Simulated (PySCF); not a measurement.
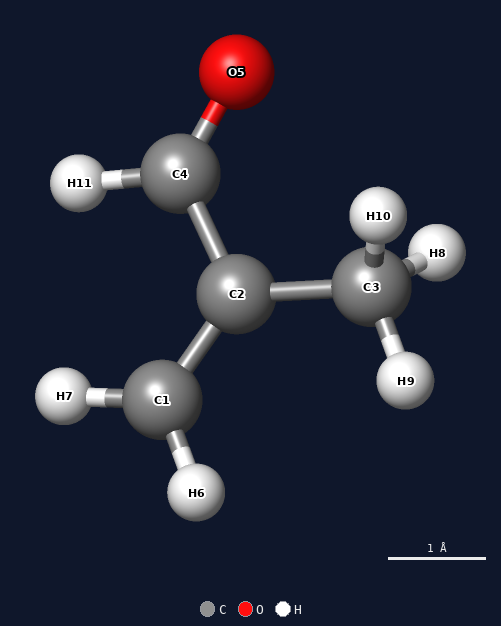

The structure as given in the input (ball-and-stick view, seen at a tilt; atoms are numbered from 1 in the order of the input). Bond lengths as drawn: C–C 1.34 to 1.49 Å, C–H 1.09 to 1.12 Å and C–O 1.21 Å.

# What a change does: excited-state calculation on C4H6O

System: C4H6O (methacrolein), SMILES C=C(C)C=O.
Method of run 1: TDDFT PBE0/aug-cc-pVDZ, vertical, gas phase, core orbitals frozen in the response (PySCF 2.14.0).

The geometry comes from this level: PBE0-D3(BJ)/def2-SVP. Text and figures count atoms from 1; the logs count them from 0 in places.

### Input file, run 1
```
{"job": {"kind": "uv", "xc": "PBE0", "basis": "aug-cc-pVDZ"}, "charge": 0, "multiplicity": 1}
C     -0.144542     1.348991    -0.591584
C      0.047431     0.118922    -0.092303
C     -0.839572    -0.565470     0.894532
C      1.240865    -0.629589    -0.552699
O      1.528623    -1.738565    -0.179075
H     -0.997636     1.969103    -0.302249
H      0.560923     1.772543    -1.313675
H     -1.197881    -1.523905     0.487876
H     -1.703691     0.056246     1.164496
H     -0.276270    -0.813654     1.807777
H      1.879809    -0.080125    -1.292190
```

The first line tells a small driver script what to run in PySCF; the rest is the geometry in Å.

Launched with:
```bash
OMP_NUM_THREADS=1 python <driver script> task.json out
```

Hardware: 1 CPU thread, shared host.

### Output (run 1)
```
coarse grid: 9152 points
cycle   1  E = -230.8691136532  dE =  6.038e-01  |g| = 7.269e-01  |ddm| = 1.118e+01
cycle   2  E = -230.4593000085  dE =  4.098e-01  |g| = 1.587e+00  |ddm| = 4.525e+00
cycle   3  E = -230.9781641960  dE = -5.189e-01  |g| = 1.349e-01  |ddm| = 3.534e+00
cycle   4  E = -230.9821614348  dE = -3.997e-03  |g| = 6.410e-02  |ddm| = 5.125e-01
cycle   5  E = -230.9831790006  dE = -1.018e-03  |g| = 1.817e-02  |ddm| = 2.092e-01
cycle   6  E = -230.9832569628  dE = -7.796e-05  |g| = 6.636e-03  |ddm| = 4.744e-02
cycle   7  E = -230.9832678679  dE = -1.091e-05  |g| = 1.677e-03  |ddm| = 1.405e-02
cycle   8  E = -230.9832684919  dE = -6.240e-07  |g| = 4.627e-04  |ddm| = 4.038e-03
final grid: 88272 points
cycle   9  E = -230.9891013528  dE = -1.347e-05  |g| = 1.045e-02  |ddm| = 2.460e-01
cycle  10  E = -230.9890421769  dE =  5.918e-05  |g| = 2.004e-02  |ddm| = 6.523e-02
cycle  11  E = -230.9891248720  dE = -8.270e-05  |g| = 2.332e-03  |ddm| = 3.317e-02
cycle  12  E = -230.9891261121  dE = -1.240e-06  |g| = 1.899e-04  |ddm| = 4.831e-03
cycle  13  E = -230.9891261179  dE = -5.805e-09  |g| = 1.193e-04  |ddm| = 7.080e-04
cycle  14  E = -230.9891261210  dE = -3.155e-09  |g| = 4.069e-05  |ddm| = 3.619e-04
cycle  15  E = -230.9891261215  dE = -4.533e-10  |g| = 9.116e-06  |ddm| = 1.024e-04
converged SCF energy = -230.9891261215

Static polarisability (au): isotropic 55.383, principal 37.866 55.216 73.067

Singlet excitations
state   eV       nm        f      main configurations
  1   3.7370    331.8   0.00033   H->L 0.97
  2   5.9050    210.0   0.28659   H-1->L 0.92
  3   6.5457    189.4   0.02439   H->L+1 0.90
  4   6.6772    185.7   0.00103   H->L+4 0.83, H->L+7 0.09
  5   6.9467    178.5   0.01394   H-1->L+1 0.98
  6   7.0600    175.6   0.03406   H->L+2 0.93
  7   7.2072    172.0   0.01336   H->L+3 0.87
  8   7.3590    168.5   0.00054   H-2->L 0.84, H-4->L 0.11
  9   7.5461    164.3   0.00846   H-1->L+2 0.97
 10   7.6609    161.8   0.00134   H-4->L 0.68, H-2->L 0.12

Triplet excitations (Tamm-Dancoff, eV): 3.1868 3.5486 5.9459 6.4042
```

The input of run 2 differs as follows (lines with − go, lines with + come):
```diff
-"basis": "aug-cc-pVDZ"
+"basis": "6-31+G*"
```

Predict how the results change.

The total energy of run 2 is 15.9 kcal/mol higher, which measures the change of settings and not a stability. The dipole moment goes from 2.97 to 3.03 D. The lowest excitation goes from 3.74 to 3.79 eV. The strongest computed line goes from 5.91 to 5.97 eV (the strongest in each run, whichever transition that is). The SCF takes 14 iterations against 15. The basis functions go from 169 to 102.

### Output (run 2)
```
coarse grid: 9152 points
cycle   1  E = -230.8952902141  dE =  5.953e-01  |g| = 7.178e-01  |ddm| = 3.564e+00
cycle   2  E = -230.5025146695  dE =  3.928e-01  |g| = 1.556e+00  |ddm| = 1.716e+01
cycle   3  E = -231.0031224928  dE = -5.006e-01  |g| = 1.358e-01  |ddm| = 1.570e+01
cycle   4  E = -231.0072907217  dE = -4.168e-03  |g| = 6.100e-02  |ddm| = 3.334e-01
cycle   5  E = -231.0082113963  dE = -9.207e-04  |g| = 1.739e-02  |ddm| = 2.229e-01
cycle   6  E = -231.0082835786  dE = -7.218e-05  |g| = 6.114e-03  |ddm| = 4.203e-02
cycle   7  E = -231.0082927292  dE = -9.151e-06  |g| = 1.583e-03  |ddm| = 1.763e-02
final grid: 88272 points
cycle   8  E = -230.9636974675  dE = -2.324e-06  |g| = 1.202e-02  |ddm| = 6.755e-02
cycle   9  E = -230.9636117327  dE =  8.573e-05  |g| = 2.381e-02  |ddm| = 7.238e-02
cycle  10  E = -230.9637284917  dE = -1.168e-04  |g| = 2.267e-03  |ddm| = 5.666e-02
cycle  11  E = -230.9637297118  dE = -1.220e-06  |g| = 2.060e-04  |ddm| = 6.111e-03
cycle  12  E = -230.9637297181  dE = -6.323e-09  |g| = 1.254e-04  |ddm| = 4.438e-04
cycle  13  E = -230.9637297219  dE = -3.813e-09  |g| = 3.909e-05  |ddm| = 2.733e-04
cycle  14  E = -230.9637297224  dE = -4.232e-10  |g| = 7.668e-06  |ddm| = 1.337e-04
converged SCF energy = -230.9637297224

Static polarisability (au): isotropic 51.217, principal 32.857 49.713 71.083

Singlet excitations
state   eV       nm        f      main configurations
  1   3.7937    326.8   0.00023   H->L 0.97
  2   5.9727    207.6   0.30706   H-1->L 0.93
  3   6.8134    182.0   0.00084   H->L+2 0.88
  4   6.9615    178.1   0.02988   H->L+1 0.89
  5   7.3087    169.6   0.01963   H-1->L+1 0.98
  6   7.4446    166.5   0.00113   H-2->L 0.84, H-4->L 0.11
  7   7.5059    165.2   0.02794   H->L+3 0.89
  8   7.6266    162.6   0.02093   H->L+4 0.81, H->L+1 0.09
  9   7.7358    160.3   0.00083   H-4->L 0.78, H-2->L 0.11
 10   7.8281    158.4   0.12267   H-1->L+2 0.90

Triplet excitations (Tamm-Dancoff, eV): 3.2473 3.5412 5.9653 6.5398
```

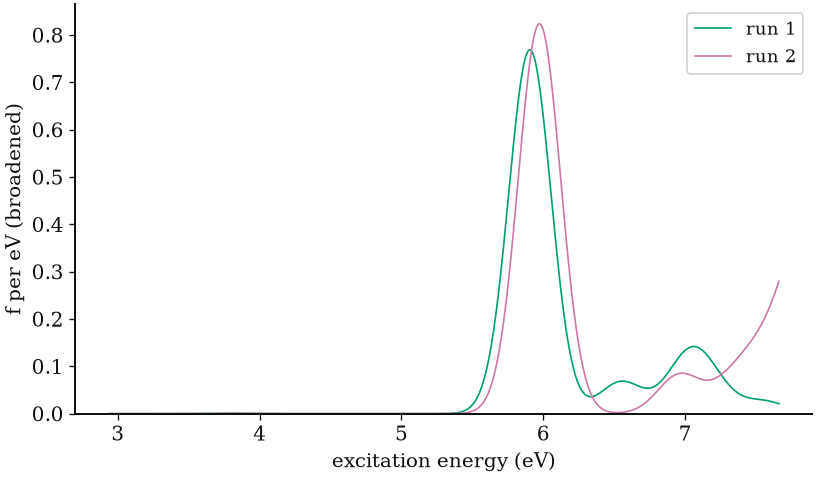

Absorption of the two runs from their computed states, each broadened by a Gaussian of 0.35 eV full width; the range ends where the shorter list of states ends.

### The two runs side by side

| quantity | run 1 | run 2 |
| --- | --- | --- |
| outcome | converged | converged |
| total energy (hartree) | −230.989126 | −230.963730 |
| HOMO (eV) | −7.53 | −7.57 |
| LUMO (eV) | −1.77 | −1.74 |
| dipole moment (D) | 2.97 | 3.03 |
| lowest excitation (eV) | 3.74 | 3.79 |
| SCF iterations | 15 | 14 |
| strongest computed line (eV) | 5.91 | 5.97 |
| basis functions | 169 | 102 |
| wall time (shared host) | 14 s | 6.8 s |

Hardware used for the timed runs behind this: one thread of Arm Neoverse V2. The machines were shared with other jobs.
